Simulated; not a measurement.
**The H-GeGe-H chair bilayer (AA) under a gate**

How does the H-GeGe-H chair bilayer (AA) take up charge from its gate?

Calculated with an electronic-structure code; plane-wave DFT, PBE-D3(BJ), built-in PAW.

## Step 1: The structure

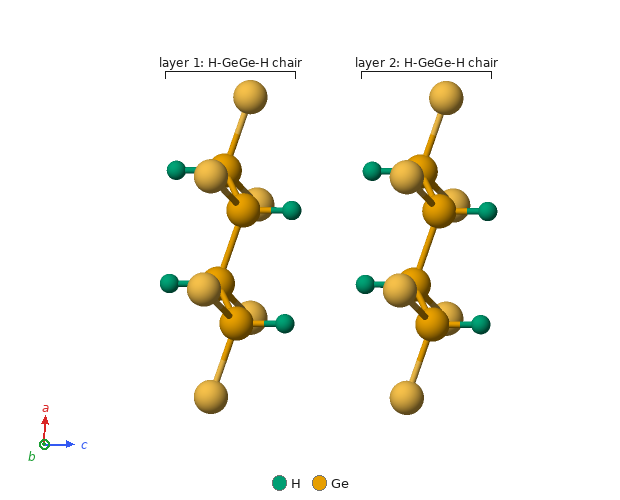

The starting structure, seen from the side, with the c axis across the page (hydrogen teal, germanium orange). 2×1×1 cells are drawn. Some periodic images of atoms are drawn too.

The cell holds 8 atoms: 4 H and 4 Ge. Its edges and angles: a = 3.960 Å, b = 3.960 Å, c = 50.840 Å, α = 90.0°, β = 90.0°, γ = 120.0°. Regions: layer 1: H-GeGe-H chair, 4 atoms (2 H and 2 Ge); layer 2: H-GeGe-H chair, 4 atoms (2 H and 2 Ge). Vacuum lies along c.

Structure file:

```cif
data_structure
_symmetry_space_group_name_H-M 'P 1'
_symmetry_Int_Tables_number 1
_cell_length_a 3.9600
_cell_length_b 3.9600
_cell_length_c 50.8400
_cell_angle_alpha 90.000
_cell_angle_beta 90.000
_cell_angle_gamma 120.000
_cell_volume 690.44
loop_
_atom_site_label
_atom_site_type_symbol
_atom_site_fract_x
_atom_site_fract_y
_atom_site_fract_z
_atom_site_occupancy
H1 H 0.66667 0.33333 0.40224 1
Ge2 Ge 0.66667 0.33333 0.43194 1
Ge3 Ge 0.33333 0.66667 0.44768 1
H4 H 0.33333 0.66667 0.47738 1
H5 H 0.66667 0.33333 0.52262 1
Ge6 Ge 0.66667 0.33333 0.55232 1
Ge7 Ge 0.33333 0.66667 0.56806 1
H8 H 0.33333 0.66667 0.59776 1
```

## Step 2: Relaxation

The starting cell is a guess, so the in-plane lattice and the atoms are relaxed first, with the slab cut off from its images along the normal.

input.yaml

```yaml
crystal:
  lattice:
    - [3.96, 0.0, 0.0]
    - [-1.98, 3.429460599, 0.0]
    - [0.0, 0.0, 50.8399999975]
  atoms:
    - { symbol: H, position: [0.6666666667, 0.3333333333, 0.4022423289] }
    - { symbol: Ge, position: [0.6666666667, 0.3333333333, 0.4319433517] }
    - { symbol: Ge, position: [0.3333333333, 0.6666666667, 0.4476789929] }
    - { symbol: H, position: [0.3333333333, 0.6666666667, 0.4773800157] }
    - { symbol: H, position: [0.6666666667, 0.3333333333, 0.5226199843] }
    - { symbol: Ge, position: [0.6666666667, 0.3333333333, 0.5523210071] }
    - { symbol: Ge, position: [0.3333333333, 0.6666666667, 0.5680566483] }
    - { symbol: H, position: [0.3333333333, 0.6666666667, 0.5977576711] }
  periodic: [true, true, false]
kpoints:
  mp_grid: { grid: [12, 12, 1] }
hamiltonian:
  xc: pbe
  dispersion: d3bj
scf:
  occupations: { method: fermi_dirac, width: 0.05 }
  convergence: { dr2_threshold: 1.0e-09 }
relax:
  f_tol: 0.004
  max_steps: 90
  cell: {}
output:
  write_potential: true
  write_density: true
  volumetric_format: npy
```

Command:

```sh
$ dft run input.yaml --threads 4 --pin off --max-ram 16384MiB --backend cpu --events-out ev --progress --plain --runs-dir out
```

Numbers of over 12 decimals in the logs are rounded to 6 here.

What it wrote:

```text
Warning: relax.cell: scf.convergence.dr2_threshold = 1e-9 eV is looser than the 2.01205421742e-10 eV advised for a relaxation that steers and ends on the stress (1e-10 eV for each atom of the cell: 8, times the square of relax.cell.stress_2d_tol = 0.05 N/m over 19.9 Å (the atoms' height at the walk's start and 5 Å past either face), 2.508e-2 GPa, over a crystal's default 0.05). What an SCF threshold leaves in a stress goes as its square root, and in the free energy as the threshold itself, and one threshold admits the most on a small cell: [figures from the program's tests cut] Set scf.convergence.dr2_threshold to 2.01205421742e-10 eV or tighter. [rest of the remark cut]
Engine: dft, aarch64-unknown-linux-gnu
Pseudopotentials: kind: paw
Pseudopotential: H, paw, valence charge 1, recommended cutoff 420 eV (normal), H.paw
Pseudopotential: Ge, paw, valence charge 14, recommended cutoff 420 eV (normal), Ge.paw
Functional definition: PBE
  parameter kappa = 0.804
  parameter beta = 0.066725
  exchange = pbe_x(kappa = kappa, mu = beta*pi^2/3)
  correlation = pbe_c(beta = beta)
Crystal: 8 atoms, lattice volume = 690.441 Å³
Basis set: ecut = 420 eV, 13669 PW (Γ), exchange–correlation on 54×54×720 points (8 copies of the dense FFT grid, shifted against one another)
Bands: 38, of which v1, the nominal top of the filled ones, is band 30 counted from 1 (29 counted from 0)
Symmetry: 12 space group operations
Space group: P-3m1 (ITA 164), of the structure as read, at distance tolerance 8.8e-5 Å
k-points: 19 of 144
Non-local potential: H, projectors of the file, l = 0: 2, l = 1: 1
Non-local potential: Ge, projectors of the file, l = 0: 2, l = 1: 2, l = 2: 3, l = 3: 1
PAW form: soft (Blöchl's): semilocal exchange-correlation on the pseudo side does not see the compensation charge
PAW one-centre angular grid: H, 110 points (default); XC on 64 Gauss nodes
PAW one-centre angular grid: Ge, 590 points (default); XC on 64 Gauss nodes
Initial density: superposition of atomic densities (neutral atoms: chi_scale 0, normalization atom), corrected by the library's trained network
Initial wavefunctions: pseudopotential atomic-orbital guess
Functional: x = pbe(κ = 0.804, μ = 0.219515), c = pbe(β = 0.066725)
SCF iter   1: F=—  HF=-17243.287163 eV  |F-HF|=—  |Δ(HF+E_count)|=         —  Δρ=6.69e-4  dr2=8.00e-3  ethr=1.77e-3  ⟨swp⟩=10.7  Hψ=3820  notcnv=0  defer=5
preconditioner: auto → Resta (q_TF=auto, 1.816 Å⁻¹)  ε∞=1.5  [insulator: Δε(μ)=1.391 eV  Ē_g=9.389 eV  σ=0.050 eV  W_gap=1.00  n_scr=28 (ndim 8)  ℏωp=6.3 eV  f_vac=0.777  D(μ)=0.00/eV (n_scr^D=0)  ε∞_Penn≈1.5  vacuum switching on, ρ_ref=6.4e-3 e/Å³]
SCF iter   2: F=—  HF=-17243.284101 eV  |F-HF|=—  |Δ(HF+E_count)|=   3.06e-3  Δρ=4.55e-4  dr2=3.00e-3  ethr=1.33e-5  ⟨swp⟩=3.1  Hψ=1740  notcnv=0  defer=46
SCF iter   3: F=—  HF=-17243.284347 eV  |F-HF|=—  |Δ(HF+E_count)|=   2.46e-4  Δρ=1.68e-4  dr2=7.63e-4  ethr=5.00e-6  ⟨swp⟩=2.2  Hψ=1293  notcnv=0  defer=46
SCF iter   4: F=—  HF=-17243.285070 eV  |F-HF|=—  |Δ(HF+E_count)|=   7.22e-4  Δρ=1.28e-4  dr2=1.84e-4  ethr=1.27e-6  ⟨swp⟩=2.7  Hψ=1301  notcnv=0  defer=46
SCF iter   5: F=—  HF=-17243.285208 eV  |F-HF|=—  |Δ(HF+E_count)|=   1.38e-4  Δρ=6.41e-5  dr2=2.32e-5  ethr=3.07e-7  ⟨swp⟩=3.2  Hψ=1367  notcnv=0  defer=46
SCF iter   6: F=—  HF=-17243.285143 eV  |F-HF|=—  |Δ(HF+E_count)|=   6.54e-5  Δρ=1.36e-5  dr2=1.02e-6  ethr=3.87e-8  ⟨swp⟩=2.2  Hψ=1269  notcnv=0  defer=46
SCF iter   7: F=—  HF=-17243.285158 eV  |F-HF|=—  |Δ(HF+E_count)|=   1.59e-5  Δρ=3.90e-6  dr2=6.74e-8  ethr=1.71e-9  ⟨swp⟩=2.9  Hψ=1404  notcnv=0  defer=45
SCF iter   8: F=—  HF=-17243.285159 eV  |F-HF|=—  |Δ(HF+E_count)|=   4.70e-7  Δρ=1.26e-6  dr2=7.67e-9  ethr=1.12e-10  ⟨swp⟩=2.9  Hψ=1344  notcnv=0  defer=45
SCF iter   9: F=-17243.285159 eV  HF=-17243.285159 eV  |F-HF|=5.07e-9  |Δ(HF+E_count)|=   1.26e-7  Δρ=2.77e-7  dr2=3.69e-10  ethr=1.67e-12  ⟨swp⟩=8.1  Hψ=5076  notcnv=0
SCF 1 converged in 9 iterations: F = -17243.285159 eV  dr2 = 3.69e-10
  greatest PAW one-centre occupation: 0.998 electrons in one spin orbital (limit 2), on the Ge atom at site 5 (counted from 0), in its partial waves of l = 2
relax step   1: F+E_penalty+E_count = -17243.28515909 eV  Δ(F+E_penalty+E_count) = +0.000e0 eV  max|allowed force component| = 7.476e-1 eV/Å  Δτ_max = 0.0000 Å  P = +2.136 N/m  Ω = 690.441 Å³  fix = [c, alpha, beta]  reactions: c +0.000 N/m  (9 SCF iters, accepted)
Crystal: 8 atoms, lattice volume = 711.550 Å³
Basis set: ecut = 420 eV, 13981 PW (Γ), exchange–correlation on 54×54×720 points (8 copies of the dense FFT grid, shifted against one another)
Initial density: handed on by an earlier stage of this run
Initial wavefunctions: those handed on with the density
iter 1 solved again at ethr=6.30e-4 eV; its pass at ethr=3.10e-3 eV (dr2=3.78e-1 eV) is discarded
SCF iter   1: F=—  HF=-17243.432006 eV  |F-HF|=—  |Δ(HF+E_count)|=         —  Δρ=9.25e-3  dr2=3.94e-1  ethr=6.30e-4  ⟨swp⟩=2.1  Hψ=4063  notcnv=0
preconditioner: auto → Resta (q_TF=auto, 1.807 Å⁻¹)  ε∞=1.4  [insulator: Δε(μ)=1.112 eV  Ē_g=9.285 eV  σ=0.050 eV  W_gap=1.00  n_scr=34 (ndim 8)  ℏωp=6.2 eV  f_vac=0.787  D(μ)=0.00/eV (n_scr^D=0)  ε∞_Penn≈1.4  vacuum switching on, ρ_ref=6.3e-3 e/Å³]
SCF iter   2: F=—  HF=-17243.395255 eV  |F-HF|=—  |Δ(HF+E_count)|=   3.68e-2  Δρ=3.73e-3  dr2=1.09e-1  ethr=6.30e-4  ⟨swp⟩=4.5  Hψ=1307  notcnv=0  defer=2
SCF iter   3: F=—  HF=-17243.387857 eV  |F-HF|=—  |Δ(HF+E_count)|=   7.40e-3  Δρ=2.56e-3  dr2=6.08e-2  ethr=1.82e-4  ⟨swp⟩=4.5  Hψ=1588  notcnv=0  defer=15
SCF iter   4: F=—  HF=-17243.379707 eV  |F-HF|=—  |Δ(HF+E_count)|=   8.15e-3  Δρ=2.48e-4  dr2=4.37e-4  ethr=1.01e-4  ⟨swp⟩=3.4  Hψ=1143  notcnv=0  defer=29
SCF iter   5: F=—  HF=-17243.379582 eV  |F-HF|=—  |Δ(HF+E_count)|=   1.25e-4  Δρ=8.63e-5  dr2=6.47e-5  ethr=7.29e-7  ⟨swp⟩=3.0  Hψ=1363  notcnv=0  defer=29
SCF iter   6: F=—  HF=-17243.379506 eV  |F-HF|=—  |Δ(HF+E_count)|=   7.66e-5  Δρ=2.91e-5  dr2=5.14e-6  ethr=1.08e-7  ⟨swp⟩=2.6  Hψ=1291  notcnv=0  defer=29
SCF iter   7: F=—  HF=-17243.379523 eV  |F-HF|=—  |Δ(HF+E_count)|=   1.77e-5  Δρ=6.70e-6  dr2=1.92e-7  ethr=8.56e-9  ⟨swp⟩=3.1  Hψ=1096  notcnv=0  defer=29
SCF iter   8: F=—  HF=-17243.379523 eV  |F-HF|=—  |Δ(HF+E_count)|=   1.46e-7  Δρ=1.45e-6  dr2=1.11e-8  ethr=3.19e-10  ⟨swp⟩=2.7  Hψ=1378  notcnv=0  defer=29
SCF iter   9: F=—  HF=-17243.379523 eV  |F-HF|=—  |Δ(HF+E_count)|=   6.01e-8  Δρ=4.71e-7  dr2=2.32e-9  ethr=1.67e-12  ⟨swp⟩=10.3  Hψ=4702  notcnv=0
[...]
relax step  11: F+E_penalty+E_count = -17243.43874483 eV  Δ(F+E_penalty+E_count) = -1.884e-5 eV  max|allowed force component| = 3.365e-5 eV/Å  Δτ_max = 0.0002 Å  P = -0.001 N/m  Ω = 720.688 Å³  energy of the carried Pulay correction = -2.948e-3 eV  fix = [c, alpha, beta]  reactions: c -0.000 N/m  (5 SCF iters, accepted)
Basis set: ecut = 420 eV, 14089 PW (Γ), exchange–correlation on 60×60×720 points (8 copies of the dense FFT grid, shifted against one another)
Initial wavefunctions: pseudopotential atomic-orbital guess (no wavefunctions were taken with the density)
iter 1 solved again at ethr=5.91e-7 eV; its pass at ethr=3.10e-3 eV (dr2=3.55e-4 eV) is discarded
SCF iter   1: F=—  HF=-17243.382380 eV  |F-HF|=—  |Δ(HF+E_count)|=         —  Δρ=4.93e-4  dr2=6.65e-5  ethr=5.91e-7  ⟨swp⟩=4.2  Hψ=6046  notcnv=0
preconditioner: auto → Resta (q_TF=auto, 1.803 Å⁻¹)  ε∞=1.5  [insulator: Δε(μ)=0.973 eV  Ē_g=9.216 eV  σ=0.050 eV  W_gap=1.00  n_scr=46 (ndim 8)  ℏωp=6.2 eV  f_vac=0.797  D(μ)=0.00/eV (n_scr^D=0)  ε∞_Penn≈1.5  vacuum switching on, ρ_ref=6.2e-3 e/Å³]
SCF iter   2: F=—  HF=-17243.420589 eV  |F-HF|=—  |Δ(HF+E_count)|=   3.82e-2  Δρ=2.47e-4  dr2=2.95e-5  ethr=1.11e-7  ⟨swp⟩=2.9  Hψ=1147  notcnv=0
SCF iter   3: F=—  HF=-17243.434623 eV  |F-HF|=—  |Δ(HF+E_count)|=   1.40e-2  Δρ=1.27e-4  dr2=1.02e-5  ethr=4.92e-8  ⟨swp⟩=2.9  Hψ=1123  notcnv=0
SCF iter   4: F=—  HF=-17243.440153 eV  |F-HF|=—  |Δ(HF+E_count)|=   5.53e-3  Δρ=5.37e-5  dr2=1.66e-6  ethr=1.70e-8  ⟨swp⟩=3.1  Hψ=1113  notcnv=0  defer=4
SCF iter   5: F=—  HF=-17243.441699 eV  |F-HF|=—  |Δ(HF+E_count)|=   1.55e-3  Δρ=1.67e-5  dr2=2.43e-7  ethr=2.77e-9  ⟨swp⟩=2.9  Hψ=1038  notcnv=0  defer=10
SCF iter   6: F=—  HF=-17243.441959 eV  |F-HF|=—  |Δ(HF+E_count)|=   2.61e-4  Δρ=2.97e-6  dr2=7.97e-9  ethr=4.05e-10  ⟨swp⟩=3.7  Hψ=1401  notcnv=0  defer=12
SCF iter   7: F=—  HF=-17243.441979 eV  |F-HF|=—  |Δ(HF+E_count)|=   1.95e-5  Δρ=4.62e-7  dr2=1.22e-9  ethr=1.33e-11  ⟨swp⟩=3.9  Hψ=1428  notcnv=0  defer=13
iter 8 met the thresholds in force, and the SCF goes on: an eigenvalue changes by 1.063 meV, over its tolerance of 1.061 meV (output.eigenvalues, Limitations)
SCF iter   8: F=-17243.441980 eV  HF=-17243.441980 eV  |F-HF|=3.90e-8  |Δ(HF+E_count)|=   9.49e-7  Δρ=1.38e-7  dr2=1.51e-10  ethr=1.67e-12  ⟨swp⟩=18.5  Hψ=5078  notcnv=0
iter 9 met the thresholds in force, and the SCF goes on: an eigenvalue changes by 1.21 meV, over its tolerance of 1.01 meV (output.eigenvalues, Limitations)
SCF iter   9: F=-17243.441980 eV  HF=-17243.441980 eV  |F-HF|=7.65e-9  |Δ(HF+E_count)|=   3.16e-8  Δρ=2.71e-8  dr2=1.03e-11  ethr=1.00e-12  ⟨swp⟩=5.9  Hψ=3832  notcnv=0
Mixer restart at iter 9: flushing history
SCF iter  10: F=-17243.441980 eV  HF=-17243.441980 eV  |F-HF|=1.89e-10  |Δ(HF+E_count)|=   7.35e-9  Δρ=3.54e-8  dr2=5.37e-11  ethr=1.00e-12  ⟨swp⟩=6.8  Hψ=3634  notcnv=0
SCF 12 converged in 10 iterations: F = -17243.441980 eV  dr2 = 5.37e-11
relax step  12: F+E_penalty+E_count = -17243.44197967 eV  Δ(F+E_penalty+E_count) = -3.235e-3 eV  max|allowed force component| = 7.699e-4 eV/Å  Δτ_max = 0.0000 Å  P = +0.020 N/m  Ω = 720.688 Å³  fix = [c, alpha, beta]  reactions: c +0.000 N/m  stress off target by 1.98e-2 N/m on what of the cell is left free  SCF on the basis re-selected at this cell (its energy is not comparable with the rows above)  (10 SCF iters)
basis re-selected at this cell: Δ(F+E_penalty+E_count) = -3.235e-3 eV, ΔP = +0.021 N/m vs the last step (what re-selecting the basis moved, of the pressure what is left beyond the Pulay correction that the steps carried, after the strain that the cell walked since its last selection, with what the two solves' SCF thresholds leave and, on support functions, any second-order correction that the steps lacked; it is no measure of the basis error at this ecutwfc). The dense FFT grid was sized anew with the basis: this SCF ran on 30×30×360 points, the steps before it on 27×27×360, so part of this shift can come from that change (see relax.cell in the input reference). [rest of the remark cut]
WARN: The output density's exchange-correlation potential varies sharply where the density is thin. Do not read a vacuum level from v_tot or v_xc, or from such a field of the output density. On a cell that repeats whose density bears no net charge and no dipole along the vacuum's axis use v_es (v_loc + v_h of the components); under efield.dipole_correction with no amplitude use v_es + v_field, which holds any externa [...]
SCF converged after 10 iterations
an eigenvalue changed by more than its tolerance at an iteration that met the thresholds in force, so the SCF went on 2 times, its first undamped step at iteration 9: the last check found none over its tolerance
Free energy (F): -17243.441980 eV
Harris-Foulkes:  -17243.441980 eV  (|F-HF|=1.89e-10)
Internal energy: -17243.441978 eV  (E = F + TS)
E sigma→0 (E₀):  -17243.441979 eV
Entropy (-TS):   -0.000002 eV (-0.000 meV/atom)
Fermi energy:    -4.377685 eV
--- Per-component energies (eV) ---
  E_band       = -1346.881417
  E_kinetic    = 497.270452
  E_local      = -236436.386288  (includes V_loc(G=0)·N_el)
  E_nonlocal   = 1683.413947
  E_hartree    = 117235.587388
  E_xc         = -336.142823
  E_vxc        = -302.026735  (∫ρ·V_xc dr)
  E_paw        = -8084.835115  (= ΣΔE_a)
  E_vpaw       = -1260.325158  (= ΣTr[D̂ρ^β])
  E_aug_tail   = -0.003768  (compensation charges beyond the density's cutoff)
  E_ewald      = 108198.516688
  E_disp       = -0.862459  (pairwise vdW)
  E_smearing   = -0.000002  (= −TS)
  E_closure    = 0.000000  (closes the sum)
  Σ components = -17243.441980   (vs F -17243.441980, Δ=0.00e0)
--- Forces (eV/Å), atoms counted from 1 ---
  atom   1  H     -0.00000000    -0.00000000     0.00069360
  atom   2  Ge     0.00000000     0.00000000    -0.00053767
  atom   3  Ge     0.00000000    -0.00000000     0.00049851
  atom   4  H      0.00000000     0.00000000    -0.00076986
  atom   5  H      0.00000000    -0.00000000     0.00076986
  atom   6  Ge    -0.00000000     0.00000000    -0.00049851
  atom   7  Ge     0.00000000    -0.00000000     0.00053767
  atom   8  H      0.00000000     0.00000000    -0.00069360
  max |Σ_I F_I| component: 1.85e-17 eV/Å
--- 2D stress c σ (N/m, compression-positive) ---
        0.019818      -0.000000      -0.000000
       -0.000000       0.019818      -0.000000
       -0.000000      -0.000000       0.000000
  P = ½ c Tr σ = 0.0198 N/m
--- Band table (eV; the first three rows and the last of 19) ---
  k-point 0: bands = [... 26 lower, -4.9470, -4.9470, -4.8943, -4.8943, -3.9166, -3.6355, -1.0494, -0.7900, ... 4 higher]
  k-point 1: bands = [... 26 lower, -5.8250, -5.6827, -5.1054, -5.0507, -3.0632, -2.9325, -1.1330, -0.9637, ... 4 higher]
  k-point 2: bands = [... 26 lower, -6.9634, -6.5639, -5.4684, -5.4102, -2.5344, -2.3908, -1.0732, -0.7363, ... 4 higher]
  k-point 18: bands = [... 26 lower, -8.2128, -8.1248, -7.7247, -7.7247, -1.1158, -0.9118, -0.9118, -0.0580, ... 4 higher]
  the weakly bound empty levels are not read free of the cell's end (no_gap_told)
--- Relaxed structure (11 steps of the walk, 10 accepted, 1 SCFs on fresh bases) ---
  F+E_penalty+E_count = -17243.44197967 eV   max|allowed force component| = 7.699e-4 eV/Å   (the final SCF, on the basis selected at the relaxed cell)
  cell:  # Å, volume = 720.6882 Å³
    - [4.045811, 0.0, 0]
    - [-2.022906, 3.503775, 0]
    - [0, 0, 50.8399999975]
  atoms:
    - { symbol: H, position: [0.666667, 0.333333, 0.414490] }
    - { symbol: Ge, position: [0.666667, 0.333333, 0.444990] }
    - { symbol: Ge, position: [0.333333, 0.666667, 0.459467] }
    - { symbol: H, position: [0.333333, 0.666667, 0.489895] }
    - { symbol: H, position: [0.666667, 0.333333, 0.510105] }
    - { symbol: Ge, position: [0.666667, 0.333333, 0.540533] }
    - { symbol: Ge, position: [0.333333, 0.666667, 0.555010] }
    - { symbol: H, position: [0.333333, 0.666667, 0.585510] }
```

The job ended after 1.8 min (4 threads of Arm Neoverse V1, shared host; peak memory 1.4 GiB; 7 min of CPU time).

Relaxation path:

```csv
step,energy less that of the first step (eV),largest force component (eV/Å),volume (Å³)
1,0.0000,0.7476,690.44
2,-0.0944,0.2133,711.55
3,-0.1218,0.0938,723.04
4,-0.1435,0.1016,725.18
5,-0.1519,0.0550,722.05
6,-0.1507,0.1422,714.92
7,-0.1532,0.0082,721.23
8,-0.1535,0.0175,719.21
9,-0.1536,0.0090,720.66
10,-0.1536,0.0049,720.85
11,-0.1536,0.0000,720.69
12*,-0.1568,0.0008,720.69
```

Relaxation steps marked * repeat the geometry before them on a plane-wave basis chosen anew for their cell, so energy and pressure can jump there. Relaxation step 6 was tried and not accepted.

Forces are held to the 12 operations that the run works with; a distortion that breaks them can't arise in this run.

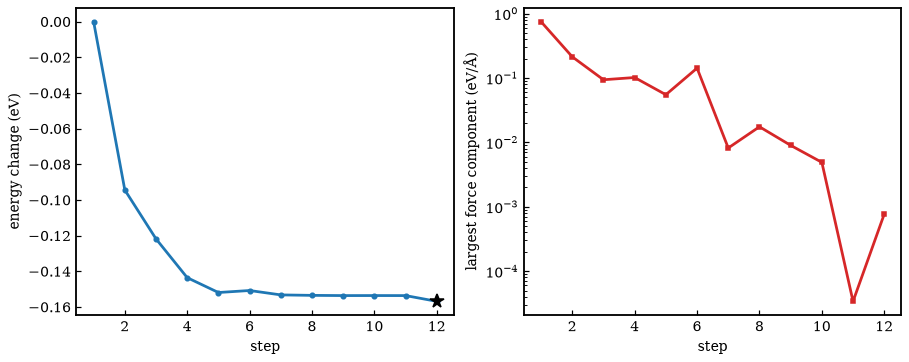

Energy and largest force along the relaxation. Stars mark steps on a basis chosen anew.

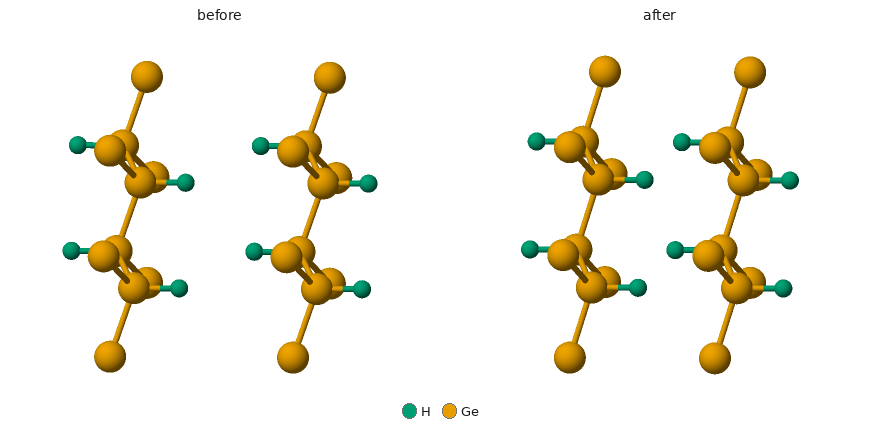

Before and after, at one scale.

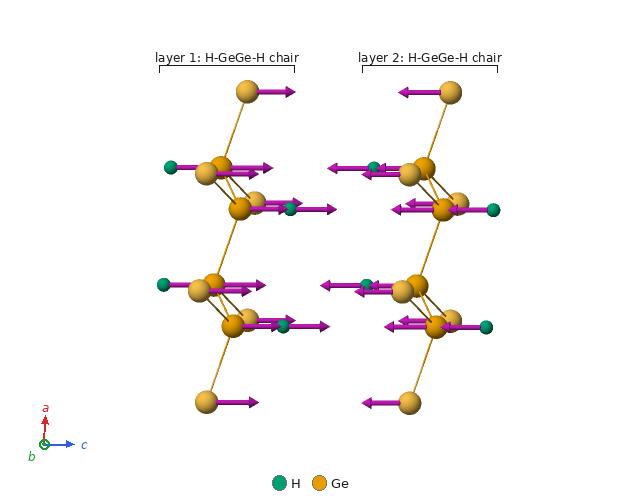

Displacements in the relaxation, exaggerated, measured against the changing cell; the longest in the cell stands for 0.66 Å. 2×1×1 cells are drawn. Some periodic images of atoms are drawn too.

```csv
cell as run,before,after,change
a (Å),3.960,4.046,+2.2 %
b (Å),3.960,4.046,+2.2 %
```

The atoms that moved most (Å, along periodic axes as changes of fractional coordinates times the final cell, across vacuum about the mean position):

```csv
atom,dx,dy,dz,length
Ge2,0.000,0.000,0.663,0.663
Ge7,0.000,0.000,-0.663,0.663
H5,0.000,0.000,-0.636,0.636
H4,0.000,0.000,0.636,0.636
H1,0.000,0.000,0.623,0.623
H8,0.000,0.000,-0.623,0.623
Ge6,0.000,0.000,-0.599,0.599
Ge3,0.000,0.000,0.599,0.599
```

The lattice constant a goes from 3.960 to 4.046 Å.

(Continued in part 2 of 4.)

[Logs are printed without paths, hosts, clocks, repeated set-up lines and the standing remarks that a program may print on its own settings, such as how far it seeks lower states.]

[Hosts, paths, dates, database ids (printed as entryN), source tags and the programs' standing remarks are cut or masked in the printed files.]

[Maps of the electrostatic potential energy from the program leave out the sawtooth potential of an applied field or a dipole correction, so their vacuum need not be flat; planar profiles and work functions include it.]
